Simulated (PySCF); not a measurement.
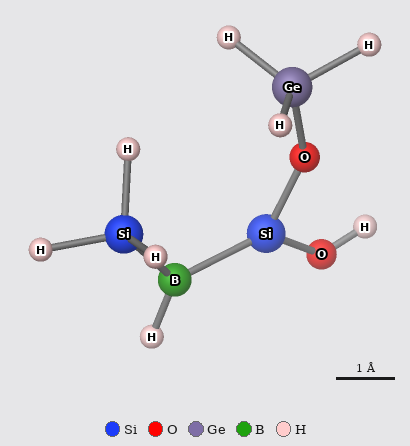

Fig. 1: The input geometry (ball-and-stick view, seen at a tilt). Sticks mark near contacts.

# GeBSi2H8O2: geometry relaxation

The run: geometry relaxation of GeBSi2H8O2, multiplicity 2. Method and program: PBE0-D3(BJ)/def2-SVP geometry optimisation, gas phase (PySCF 2.14.0).

The input
```
{"job": {"xc": "PBE0", "basis": "def2-SVP", "d3": "d3bj", "grid": 2, "kind": "geom", "shake": 0.01}, "charge": 0, "multiplicity": 2}
Si    -0.238532    -1.537213     0.343846
O      1.254213    -0.930281     0.187230
Ge     2.129467     0.513749    -0.207164
O      0.017599    -3.084008     0.650657
B     -1.829047    -0.504156     0.152366
Si    -1.678686     1.415250    -0.233592
H      1.642553     1.616683     0.663359
H      3.569303     0.115480     0.140491
H      1.972199     0.755168    -1.645347
H      0.859012    -3.469538     0.720910
H     -2.877287    -1.026732     0.317504
H     -1.452153     2.301908     0.946755
H     -0.539964     1.763872    -1.118351
H     -2.835154     2.055210    -0.904255
```

The first line tells a small driver script what to run in PySCF; the rest is the geometry in Å.

Run on 1 CPU thread, shared host.

Launch command:
```bash
OMP_NUM_THREADS=1 python <driver script> task.json out
```

Output
```
step   0  E = -2834.84716021  max force = 0.043882
step   1  E = -2834.85760207  max force = 0.009967
step   2  E = -2834.85815923  max force = 0.004514
step   3  E = -2834.85831150  max force = 0.005434
step   4  E = -2834.85842703  max force = 0.001371
step   5  E = -2834.85846607  max force = 0.000578
step   6  E = -2834.85852110  max force = 0.000631
step   7  E = -2834.85856874  max force = 0.000948
step   8  E = -2834.85863754  max force = 0.001248
step   9  E = -2834.85869869  max force = 0.001419
step  10  E = -2834.85875553  max force = 0.001192
step  11  E = -2834.85880828  max force = 0.000955
step  12  E = -2834.85884420  max force = 0.000727
step  13  E = -2834.85886831  max force = 0.000593
step  14  E = -2834.85888024  max force = 0.000331
optimisation converged
```

Trajectory as extended XYZ (Å, eV, eV/Å), 15 frames, from step=0 to step=14
```
14
Properties=species:S:1:pos:R:3:forces:R:3 step=0 energy=-77140.12038
Si   -0.2385   -1.5372    0.3438   -0.4209   1.2525  -0.2611
O     1.2542   -0.9303    0.1872   -0.5150  -1.0085   0.2651
Ge    2.1295    0.5138   -0.2072    1.4759   0.4161   0.4487
O     0.0176   -3.0840    0.6507   -2.2565  -0.7415   0.1908
B    -1.8291   -0.5042    0.1524    0.5645  -0.4366   0.1072
Si   -1.6787    1.4152   -0.2336    0.0572   0.5489  -0.0083
H     1.6425    1.6167    0.6634   -0.3031   0.7160   0.4938
H     3.5693    0.1155    0.1405    0.1391   0.1104  -0.0106
H     1.9722    0.7552   -1.6454   -0.1527   0.3012  -1.3320
H     0.8590   -3.4695    0.7209    1.8696  -0.6597   0.1122
H    -2.8773   -1.0267    0.3175   -0.5075  -0.3414   0.0981
H    -1.4522    2.3019    0.9468    0.0544  -0.0357   0.3148
H    -0.5400    1.7639   -1.1183    0.3812  -0.0242  -0.2503
H    -2.8352    2.0552   -0.9043   -0.3862  -0.0975  -0.1684
14
Properties=species:S:1:pos:R:3:forces:R:3 step=1 energy=-77140.40452
Si   -0.2321   -1.5120    0.3417   -0.0931   0.1839  -0.0536
O     1.2871   -0.9461    0.1920    0.4373   0.5125  -0.1689
Ge    2.2372    0.5650   -0.2205   -0.2396  -0.4915   0.2349
O    -0.1415   -3.1118    0.6653   -0.0961  -0.1964   0.0565
B    -1.8316   -0.5267    0.1613    0.0010   0.0432   0.0091
Si   -1.7002    1.4190   -0.2327   -0.0239   0.1136  -0.0194
H     1.7159    1.7060    0.6693    0.0063  -0.0823  -0.0594
H     3.6908    0.1855    0.1226   -0.1110   0.0082  -0.0165
H     2.0574    0.8304   -1.7196   -0.0277  -0.0150   0.0157
H     0.7244   -3.5229    0.7395    0.1152   0.0144  -0.0079
H    -2.8850   -1.0893    0.3333    0.0285  -0.0641   0.0175
H    -1.4865    2.2583    0.9981   -0.0069  -0.0121   0.0130
H    -0.5307    1.7525   -1.1208    0.0149   0.0031  -0.0080
H    -2.9120    1.9778   -0.9149   -0.0050  -0.0175  -0.0130
14
Properties=species:S:1:pos:R:3:forces:R:3 step=2 energy=-77140.41968
Si   -0.2156   -1.4923    0.3362   -0.0111   0.0551  -0.0188
O     1.3180   -0.9633    0.1899    0.2149   0.2271  -0.0818
Ge    2.2885    0.5105   -0.2092   -0.1443  -0.2321   0.0764
O    -0.1178   -3.0945    0.6643   -0.1597  -0.1434   0.0440
B    -1.8094   -0.4945    0.1588   -0.0196   0.0468   0.0030
Si   -1.7703    1.4600   -0.2401    0.0851   0.0381  -0.0166
H     1.7838    1.6497    0.6827   -0.0124   0.0307  -0.0089
H     3.7253    0.0972    0.1322    0.0180   0.0190  -0.0036
H     2.1052    0.7817   -1.7060   -0.0082   0.0240  -0.0105
H     0.7570   -3.4916    0.7311    0.0415   0.0617  -0.0160
H    -2.8452   -1.0877    0.3363    0.0067  -0.0648   0.0201
H    -1.5947    2.3071    0.9916   -0.0173  -0.0233   0.0051
H    -0.6204    1.8486   -1.1332    0.0105  -0.0053   0.0093
H    -3.0111    1.9548   -0.9200   -0.0041  -0.0336  -0.0014
14
Properties=species:S:1:pos:R:3:forces:R:3 step=3 energy=-77140.42383
Si   -0.2066   -1.5026    0.3402   -0.0596   0.0442  -0.0147
O     1.3239   -0.9598    0.1863   -0.0796  -0.2794   0.0557
Ge    2.2476    0.5209   -0.2151    0.0304   0.1149  -0.0661
O    -0.1392   -3.1081    0.6767    0.0503   0.0062   0.0065
B    -1.7920   -0.4979    0.1602   -0.0491   0.0642  -0.0123
Si   -1.7248    1.4576   -0.2373    0.0227  -0.0111  -0.0054
H     1.7151    1.6476    0.6735    0.0006   0.0598   0.0232
H     3.6961    0.1516    0.1137    0.0741   0.0050   0.0086
H     2.0400    0.7880   -1.7100    0.0191   0.0254  -0.0138
H     0.7382   -3.5023    0.7398    0.0069   0.0042  -0.0026
H    -2.8272   -1.0971    0.3299    0.0132  -0.0106   0.0143
H    -1.5749    2.2957    1.0033   -0.0104  -0.0075  -0.0026
H    -0.5519    1.8393   -1.1040   -0.0218  -0.0098   0.0187
H    -2.9509    1.9526   -0.9425    0.0034  -0.0053  -0.0094
14
Properties=species:S:1:pos:R:3:forces:R:3 step=4 energy=-77140.42697
Si   -0.2145   -1.4975    0.3398   -0.0141   0.0041  -0.0066
O     1.3206   -0.9669    0.1852    0.0114  -0.0705   0.0035
Ge    2.2581    0.5132   -0.2144    0.0153   0.0478  -0.0110
O    -0.1328   -3.1018    0.6783   -0.0202  -0.0245   0.0131
B    -1.8029   -0.4953    0.1618   -0.0201   0.0279  -0.0076
Si   -1.7364    1.4576   -0.2384    0.0044   0.0027  -0.0019
H     1.7396    1.6476    0.6778    0.0017   0.0089   0.0016
H     3.7096    0.1363    0.1103    0.0007   0.0018   0.0009
H     2.0556    0.7928   -1.7085    0.0048   0.0052  -0.0020
H     0.7488   -3.4872    0.7373    0.0091   0.0146  -0.0043
H    -2.8361   -1.0974    0.3337    0.0150  -0.0099   0.0150
H    -1.5947    2.2970    1.0019   -0.0094  -0.0023   0.0006
H    -0.5612    1.8390   -1.0998   -0.0012  -0.0044   0.0089
H    -2.9603    1.9481   -0.9504    0.0025  -0.0015  -0.0102
14
Properties=species:S:1:pos:R:3:forces:R:3 step=5 energy=-77140.42803
Si   -0.2135   -1.4969    0.3408    0.0009   0.0208  -0.0088
O     1.3250   -0.9744    0.1818    0.0171  -0.0233  -0.0081
Ge    2.2637    0.5085   -0.2154    0.0046   0.0297   0.0026
O    -0.1350   -3.1008    0.6843   -0.0158  -0.0085   0.0072
B    -1.8008   -0.4909    0.1645   -0.0036   0.0044  -0.0067
Si   -1.7440    1.4608   -0.2401    0.0012  -0.0042   0.0024
H     1.7530    1.6423    0.6837   -0.0014  -0.0099  -0.0034
H     3.7172    0.1297    0.1012   -0.0123  -0.0031   0.0011
H     2.0581    0.7993   -1.7072   -0.0023  -0.0056   0.0032
H     0.7486   -3.4825    0.7388    0.0061   0.0043  -0.0011
H    -2.8299   -1.0989    0.3387    0.0033  -0.0066   0.0168
H    -1.6235    2.3030    1.0002   -0.0098   0.0009   0.0001
H    -0.5621    1.8473   -1.0887    0.0082   0.0014   0.0033
H    -2.9634    1.9393   -0.9680    0.0039  -0.0005  -0.0085
14
Properties=species:S:1:pos:R:3:forces:R:3 step=6 energy=-77140.42953
Si   -0.2116   -1.4946    0.3437    0.0325   0.0038  -0.0037
O     1.3329   -0.9886    0.1728    0.0018   0.0288  -0.0173
Ge    2.2651    0.5023   -0.2194   -0.0019   0.0156   0.0103
O    -0.1365   -3.0972    0.6993   -0.0045   0.0190  -0.0048
B    -1.7971   -0.4840    0.1715    0.0177  -0.0310  -0.0073
Si   -1.7488    1.4646   -0.2433   -0.0127  -0.0106   0.0066
H     1.7632    1.6276    0.6961   -0.0020  -0.0224  -0.0048
H     3.7228    0.1235    0.0782   -0.0166  -0.0068   0.0015
H     2.0453    0.8120   -1.7057   -0.0054  -0.0150   0.0065
H     0.7517   -3.4707    0.7433   -0.0087  -0.0105   0.0049
H    -2.8192   -1.1026    0.3514   -0.0083   0.0121   0.0177
H    -1.6824    2.3129    0.9965   -0.0086   0.0063  -0.0020
H    -0.5435    1.8581   -1.0538    0.0112   0.0068   0.0003
H    -2.9486    1.9224   -1.0159    0.0055   0.0040  -0.0079
14
Properties=species:S:1:pos:R:3:forces:R:3 step=7 energy=-77140.43083
Si   -0.2042   -1.4929    0.3466    0.0334   0.0082  -0.0029
O     1.3442   -1.0014    0.1615   -0.0147   0.0448  -0.0172
Ge    2.2686    0.4985   -0.2234   -0.0083  -0.0168   0.0160
O    -0.1405   -3.0941    0.7146    0.0223   0.0435  -0.0167
B    -1.7873   -0.4767    0.1800    0.0239  -0.0488  -0.0067
Si   -1.7555    1.4686   -0.2485   -0.0069  -0.0136   0.0066
H     1.7744    1.6099    0.7128   -0.0027  -0.0183  -0.0035
H     3.7294    0.1171    0.0537   -0.0126  -0.0030   0.0005
H     2.0309    0.8261   -1.7028   -0.0048  -0.0138   0.0045
H     0.7477   -3.4689    0.7503   -0.0184  -0.0220   0.0102
H    -2.8030   -1.1029    0.3704   -0.0180   0.0221   0.0180
H    -1.7503    2.3265    0.9863   -0.0085   0.0061  -0.0026
H    -0.5281    1.8751   -1.0177    0.0110   0.0096   0.0002
H    -2.9329    1.9008   -1.0692    0.0043   0.0020  -0.0063
14
Properties=species:S:1:pos:R:3:forces:R:3 step=8 energy=-77140.43270
Si   -0.1923   -1.4881    0.3513    0.0215  -0.0210   0.0039
O     1.3601   -1.0190    0.1406   -0.0297   0.0642  -0.0142
Ge    2.2718    0.4937   -0.2309   -0.0115  -0.0507   0.0160
O    -0.1439   -3.0858    0.7384    0.0420   0.0541  -0.0272
B    -1.7732   -0.4667    0.1960    0.0239  -0.0555  -0.0049
Si   -1.7626    1.4722   -0.2572   -0.0008  -0.0046   0.0032
H     1.7884    1.5802    0.7383   -0.0006  -0.0032  -0.0005
H     3.7367    0.1088    0.0140    0.0027   0.0028  -0.0003
H     2.0052    0.8475   -1.6986   -0.0008  -0.0046  -0.0007
H     0.7413   -3.4690    0.7639   -0.0262  -0.0251   0.0141
H    -2.7817   -1.0984    0.4085   -0.0194   0.0345   0.0157
H    -1.8669    2.3453    0.9621   -0.0069   0.0027  -0.0027
H    -0.4977    1.9028   -0.9490    0.0036   0.0082   0.0028
H    -2.8919    1.8623   -1.1628    0.0021  -0.0018  -0.0053
14
Properties=species:S:1:pos:R:3:forces:R:3 step=9 energy=-77140.43436
Si   -0.1794   -1.4821    0.3557   -0.0053  -0.0442   0.0068
O     1.3741   -1.0326    0.1162   -0.0336   0.0682  -0.0065
Ge    2.2795    0.4887   -0.2380   -0.0067  -0.0730   0.0113
O    -0.1469   -3.0757    0.7597    0.0484   0.0417  -0.0274
B    -1.7587   -0.4567    0.2154    0.0159  -0.0377  -0.0010
Si   -1.7725    1.4742   -0.2677    0.0099   0.0078  -0.0007
H     1.8113    1.5499    0.7649    0.0006   0.0125   0.0021
H     3.7470    0.0962   -0.0256    0.0118   0.0083  -0.0015
H     1.9866    0.8709   -1.6929    0.0021   0.0068  -0.0051
H     0.7307   -3.4759    0.7798   -0.0220  -0.0162   0.0123
H    -2.7624   -1.0858    0.4580   -0.0149   0.0321   0.0110
H    -1.9972    2.3616    0.9244   -0.0046  -0.0031  -0.0011
H    -0.4757    1.9378   -0.8743   -0.0016   0.0036   0.0044
H    -2.8432    1.8152   -1.2609   -0.0001  -0.0068  -0.0046
14
Properties=species:S:1:pos:R:3:forces:R:3 step=10 energy=-77140.43591
Si   -0.1738   -1.4777    0.3594   -0.0239  -0.0613   0.0061
O     1.3771   -1.0358    0.0967   -0.0246   0.0599   0.0010
Ge    2.2849    0.4863   -0.2434    0.0015  -0.0606   0.0022
O    -0.1465   -3.0684    0.7703    0.0269   0.0093  -0.0137
B    -1.7529   -0.4516    0.2342    0.0066  -0.0037   0.0024
Si   -1.7766    1.4722   -0.2757    0.0097   0.0162  -0.0040
H     1.8317    1.5321    0.7819    0.0022   0.0182   0.0027
H     3.7531    0.0854   -0.0534    0.0145   0.0068  -0.0014
H     1.9768    0.8906   -1.6890    0.0037   0.0123  -0.0057
H     0.7235   -3.4840    0.7909   -0.0058   0.0001   0.0044
H    -2.7573   -1.0684    0.5045   -0.0041   0.0189   0.0050
H    -2.0958    2.3695    0.8868   -0.0019  -0.0058   0.0005
H    -0.4579    1.9607   -0.8119   -0.0055  -0.0026   0.0043
H    -2.7933    1.7747   -1.3367    0.0007  -0.0077  -0.0037
14
Properties=species:S:1:pos:R:3:forces:R:3 step=11 energy=-77140.43734
Si   -0.1767   -1.4762    0.3627   -0.0254  -0.0491  -0.0013
O     1.3693   -1.0289    0.0864   -0.0133   0.0362   0.0074
Ge    2.2892    0.4854   -0.2459    0.0123  -0.0246  -0.0061
O    -0.1439   -3.0664    0.7697   -0.0056  -0.0237   0.0053
B    -1.7562   -0.4503    0.2505   -0.0010   0.0274   0.0047
Si   -1.7772    1.4683   -0.2802    0.0043   0.0126  -0.0051
H     1.8520    1.5289    0.7891    0.0025   0.0123   0.0013
H     3.7559    0.0726   -0.0670    0.0077   0.0015  -0.0008
H     1.9785    0.9047   -1.6870    0.0031   0.0094  -0.0027
H     0.7217   -3.4897    0.7932    0.0132   0.0133  -0.0044
H    -2.7651   -1.0499    0.5408    0.0050   0.0000   0.0006
H    -2.1524    2.3738    0.8585   -0.0007  -0.0048   0.0007
H    -0.4457    1.9676   -0.7727   -0.0042  -0.0056   0.0027
H    -2.7561    1.7459   -1.3832    0.0020  -0.0046  -0.0023
14
Properties=species:S:1:pos:R:3:forces:R:3 step=12 energy=-77140.43832
Si   -0.1849   -1.4757    0.3658   -0.0064  -0.0230  -0.0096
O     1.3575   -1.0199    0.0833   -0.0116   0.0173   0.0105
Ge    2.2937    0.4831   -0.2467    0.0178   0.0052  -0.0087
O    -0.1413   -3.0667    0.7661   -0.0257  -0.0374   0.0156
B    -1.7642   -0.4491    0.2628   -0.0036   0.0328   0.0063
Si   -1.7780    1.4658   -0.2823   -0.0012   0.0030  -0.0035
H     1.8722    1.5320    0.7901    0.0014   0.0017  -0.0004
H     3.7571    0.0554   -0.0718   -0.0002  -0.0027  -0.0004
H     1.9871    0.9118   -1.6863    0.0004   0.0022   0.0004
H     0.7256   -3.4869    0.7890    0.0194   0.0167  -0.0079
H    -2.7767   -1.0370    0.5631    0.0075  -0.0108  -0.0015
H    -2.1818    2.3776    0.8413   -0.0004  -0.0009  -0.0002
H    -0.4387    1.9662   -0.7510    0.0004  -0.0042   0.0010
H    -2.7343    1.7290   -1.4087    0.0022   0.0003  -0.0015
14
Properties=species:S:1:pos:R:3:forces:R:3 step=13 energy=-77140.43898
Si   -0.1941   -1.4751    0.3690    0.0144   0.0036  -0.0156
O     1.3457   -1.0121    0.0836   -0.0126   0.0057   0.0118
Ge    2.2980    0.4797   -0.2474    0.0141   0.0154  -0.0070
O    -0.1404   -3.0672    0.7647   -0.0258  -0.0305   0.0154
B    -1.7730   -0.4469    0.2722   -0.0037   0.0202   0.0065
Si   -1.7792    1.4651   -0.2831   -0.0042  -0.0054  -0.0008
H     1.8915    1.5353    0.7891    0.0003  -0.0063  -0.0010
H     3.7574    0.0361   -0.0750   -0.0050  -0.0038  -0.0004
H     1.9956    0.9142   -1.6864   -0.0020  -0.0038   0.0020
H     0.7312   -3.4780    0.7834    0.0140   0.0112  -0.0063
H    -2.7872   -1.0298    0.5758    0.0055  -0.0117  -0.0019
H    -2.2022    2.3820    0.8290   -0.0002   0.0026  -0.0017
H    -0.4329    1.9628   -0.7335    0.0035  -0.0012   0.0000
H    -2.7172    1.7196   -1.4268    0.0018   0.0039  -0.0009
14
Properties=species:S:1:pos:R:3:forces:R:3 step=14 energy=-77140.43930
Si   -0.2002   -1.4739    0.3716    0.0170   0.0122  -0.0146
O     1.3386   -1.0084    0.0845   -0.0086   0.0012   0.0120
Ge    2.3011    0.4763   -0.2483    0.0060   0.0100  -0.0053
O    -0.1418   -3.0666    0.7675   -0.0123  -0.0119   0.0081
B    -1.7786   -0.4442    0.2778   -0.0031   0.0051   0.0051
Si   -1.7801    1.4658   -0.2837   -0.0041  -0.0071   0.0010
H     1.9060    1.5346    0.7898    0.0001  -0.0068  -0.0002
H     3.7574    0.0209   -0.0803   -0.0042  -0.0025  -0.0008
H     1.9981    0.9143   -1.6861   -0.0024  -0.0045   0.0016
H     0.7341   -3.4691    0.7810    0.0039   0.0025  -0.0023
H    -2.7925   -1.0278    0.5809    0.0025  -0.0064  -0.0016
H    -2.2190    2.3862    0.8191    0.0002   0.0033  -0.0022
H    -0.4278    1.9620   -0.7177    0.0038   0.0007  -0.0004
H    -2.7021    1.7154   -1.4415    0.0012   0.0040  -0.0005
```

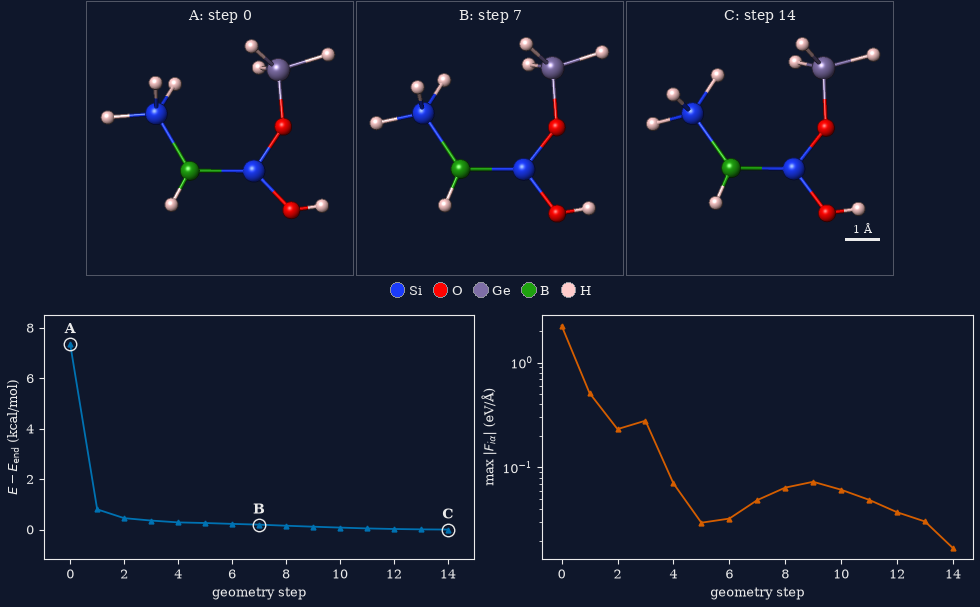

Fig. 2: Frames of the relaxation (ball-and-stick view, seen at a tilt) above the curves, on which the letters mark them (steps are counted from 0).

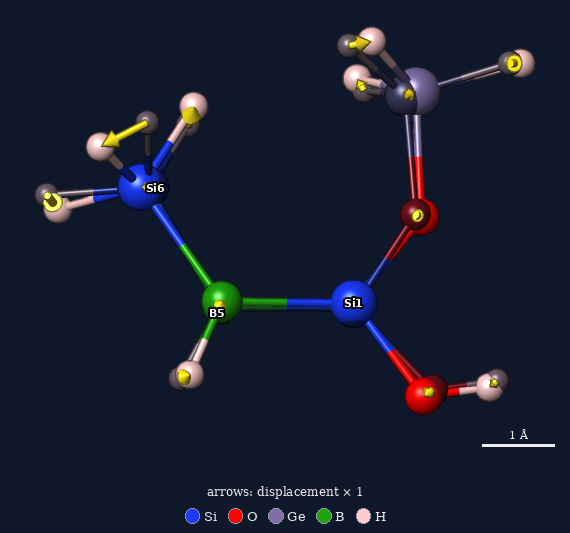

Fig. 3: Start (faint) and end (solid) with the displacements as yellow arrows, at true length (ball-and-stick view, seen at a tilt). The two geometries are laid on each other by the best rigid fit. H12 moves most after the best rigid fit: 0.75 Å. Largest moves by element: H 0.75 Å, Ge 0.18 Å, O 0.18 Å, B 0.15 Å, Si 0.12 Å. Distances before and after: Ge3–H9 1.467 → 1.533 Å, O2–Ge3 1.734 → 1.800 Å, Ge3–H7 1.487 → 1.534 Å, Si1–O4 1.598 → 1.642 Å. Among the angles that change: Si1–O4–H10 124.2° → 116.1°, O4–Si1–B5 132.7° → 124.8°, O2–Si1–B5 123.8° → 128.6°. After 14 geometry steps the energy has fallen by 7.35 kcal/mol. Largest force component: 2.3 eV/Å at the start, 0.017 eV/Å at the end. (Atoms are counted from 1 in the order of the input.)

Summary

- outcome: converged
- total energy: −2834.858880 hartree
- ⟨S²⟩: 0.753
- dipole moment: 4.48 D
- point group: C1
- wall time: 6.7 min
- peak memory: 0.76 GiB

Hardware used: one thread of Arm Neoverse V1. The machine was shared with other jobs.
